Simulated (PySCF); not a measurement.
Single-point calculation of SiPH5Br (charge +2)

System: SiPH5Br, charge +2, multiplicity 2.
Method: HF/aug-pc-1, UHF (PySCF 2.14.0).

The geometry is that of the parent species in another charge or spin state. The geometry comes from this level: GFN2-xTB.

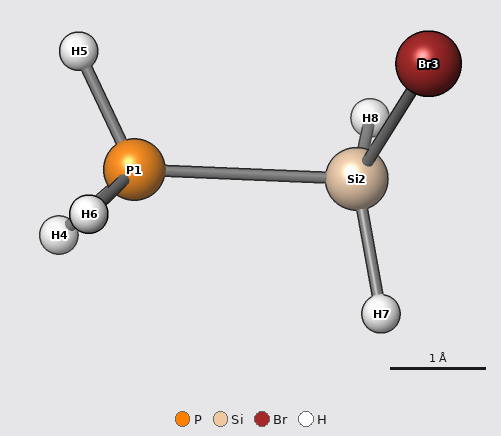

Fig. 1: The structure as given in the input (ball-and-stick view, seen at a tilt; atoms are numbered from 1 in the order of the input). Bond lengths as drawn: Br–Si 2.19 Å, H–P 1.38 Å, H–Si 1.45 Å and P–Si 2.36 Å.

### The input (run.py)
```python
from pyscf import gto

system = gto.Mole()
system.atom = '''
P     -0.614690     0.836360    -0.311600
Si     0.554960    -1.127020     0.295990
Br     2.426980    -0.331450     1.096830
H     -1.872130     0.686150    -0.850260
H     -0.023020     1.653970    -1.248380
H     -0.865820     1.744880     0.692590
H     -0.318540    -1.680520     1.315990
H      0.712270    -1.782380    -0.991160
'''
system.charge = 2
system.spin = 1
system.verbose = 3
system.max_memory = 1860
system.basis = 'aug-pc-1'
system.build()

calc0 = system.UHF()
calc0.conv_tol = 1e-10
calc0.kernel()
if not calc0.converged:
    calc0 = calc0.newton().run(calc0.mo_coeff, calc0.mo_occ)

e_final = calc0.e_tot
print(f'total energy: {e_final:.8f} hartree')
```

Machine: 1 thread of Arm Neoverse V1, 24 GiB of memory available, shared host.

Launch command:
```bash
OMP_NUM_THREADS=1 python run.py
```

### The program's output
```
WARN: HOMO -0.345369638610639 >= LUMO -0.345369638610639

converged SCF energy = -3204.11303315152  <S^2> = 0.758666  2S+1 = 2.0086473
total energy: -3204.11303315 hartree
```

### Results in brief

```tsv
quantity	value
outcome	converged
total energy	−3204.113033 hartree
basis functions	135
⟨S²⟩	0.759
wall time	22 s
peak memory	0.45 GiB
```

Also noted for this run: dipole of an ion depends on the origin.
